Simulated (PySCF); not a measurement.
C5H4F2Si

```xyz
12

C     3.3452   -1.2794    0.1730
C     2.5658   -0.3667    0.1276
Si    1.3542    1.0168    0.0478
F     1.6989    1.9640   -1.1961
F     1.5851    2.0033    1.2874
C    -0.3887    0.4597   -0.0289
C    -1.5314    0.0798   -0.0751
C    -2.9011   -0.3653   -0.1326
H     4.0339   -2.0734    0.2133
H    -3.5684    0.4511    0.1424
H    -3.0513   -1.1947    0.5580
H    -3.1411   -0.6958   -1.1428
```

Geometry: GFN2-xTB.

Computed with PBE0/pcSseg-1, SCF density, gas phase, non-relativistic in PySCF 2.14.0.

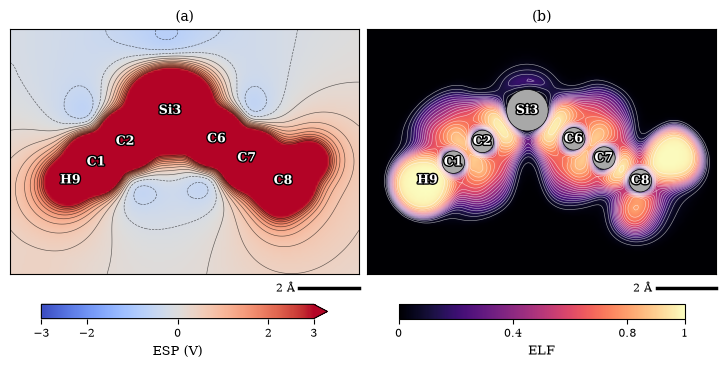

Figure 1. (a) molecular electrostatic potential; (b) electron localisation function on the plane of atoms C2, Si3 and C6. Grey discs cover the atomic cores in the ELF map.

Question: Read the bonding off the picture.

Answer: The section cuts through C, Si and H sites.
C–C (1.20 Å): the ELF peaks at about 0.85 between the atoms (a short, multiple covalent bond).
C–Si (1.83 Å): the ELF peaks at about 0.95 between the atoms: a covalent bond.
C–H (1.05 Å): the ELF climbs to about 1 towards the hydrogen, as it does in any bond to H: an ordinary covalent bond to hydrogen.
In this plane, outside the dense part of the molecule, the potential is most negative (−0.7 V) near F5, which lies off the plane.

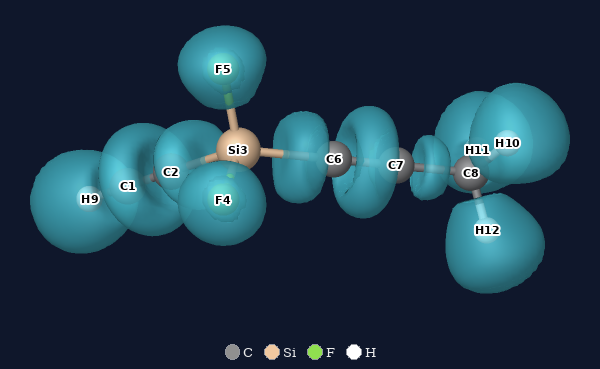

Figure 2. Isosurface of the ELF at 0.75 (cyan), seen from one side. Core shells and regions of very low density are left out.

Question: Identify the bonds, lone pairs and shells in this picture.

Answer: The surface consists of three regions between bonded C–C atoms (shared pairs), two regions between bonded C–Si atoms (shared pairs), four regions around hydrogen nuclei and two regions wrapped around F (its lone pairs, merged into a ring or cap). Along the contacts the grid gives the following. Si–F (1.60 Å): the ELF peaks at about 0.85 in the valence shell of F, 0.5 Å from its nucleus, and is about 0.50 at the midpoint.

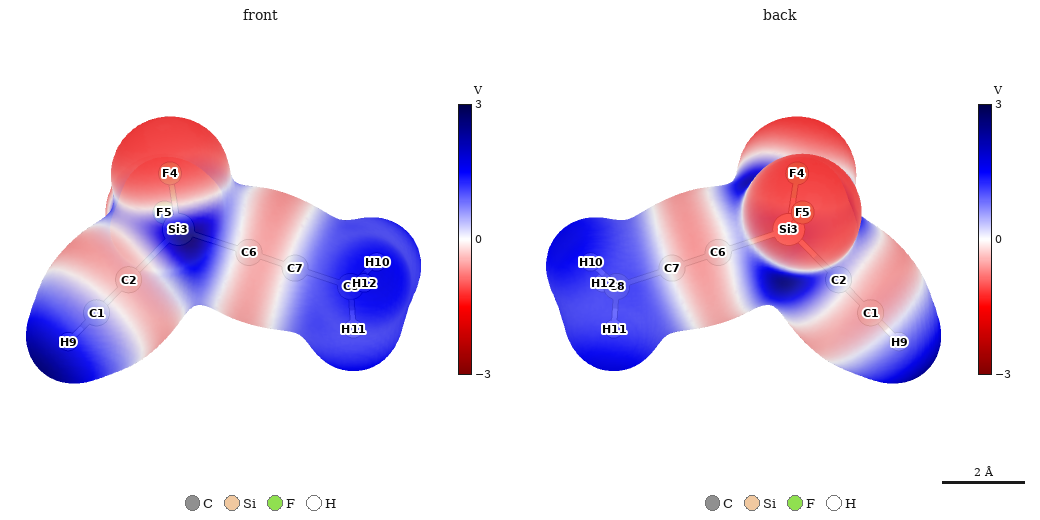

Figure 3. The electrostatic potential painted on the density surface at 0.004 e/bohr³, seen from the front and from behind; the colour scale runs from red (negative) to blue (positive).

Question: Which sites attract a positive test charge, and which a negative one?

Answer: A positive charge is drawn to the negative regions and a negative charge to the positive ones. The most negative region (about −1.2 V) lies over F4 and F5, the most positive (about +2.5 V) over Si3 and H9.

Question: What dipole moment does the calculation give?

Answer: Its dipole moment is 3.93 D.

The PBE0/pcSseg-1 NMR shielding run behind this (12 atoms in its input) took 46 s (wall time) on one thread of Arm Neoverse N1, with a peak memory of 0.73 GiB. The host was shared, so the time is rough.
